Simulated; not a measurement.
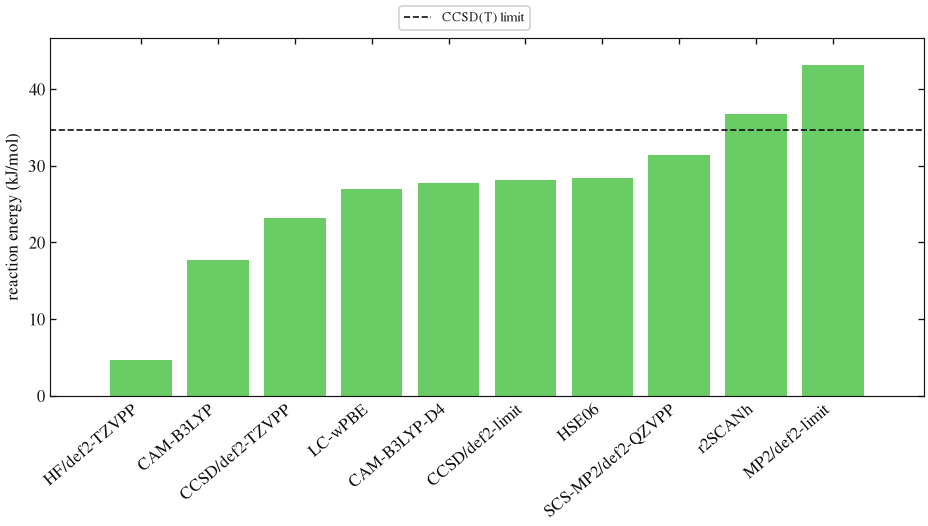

Electronic reaction energy of BSiNH₅SOF (BS[Si](N)(O)F) + H₂ ([H][H]) → SiNH₄OF (N[SiH](O)F) + BH₃S (BS) (SMILES in brackets) at several levels (functionals in def2-TZVPP unless a basis is named), isolated molecules at PBE0-D4 triple-zeta geometries, minima by their frequencies, no zero-point or thermal terms. The line is frozen-core CCSD(T) at the basis limit (MP2 extrapolated from triple and quadruple zeta, plus CCSD(T) less MP2 in a smaller set). No dispersion term is added to CAM-B3LYP, LC-wPBE, HSE06 and r2SCANh. The distance of CCSD/def2-TZVPP and SCS-MP2/def2-QZVPP to the limit includes basis error. The limit lies 4.9 kJ/mol from CCSD(T)/def2-TZVPP, so the line itself is uncertain by a part of that.

Which level comes closest to the line (CCSD(T) limit), and which misses most?

Answer. Closest r2SCANh (36.7 kJ/mol), against 34.6 kJ/mol; farthest HF/def2-TZVPP (4.7 kJ/mol).

What range do the values span, the line included?

Answer. From 4.7 kJ/mol (HF/def2-TZVPP) to 43.2 kJ/mol (MP2/def2-limit).

Caveats: one conformer of each flexible molecule.
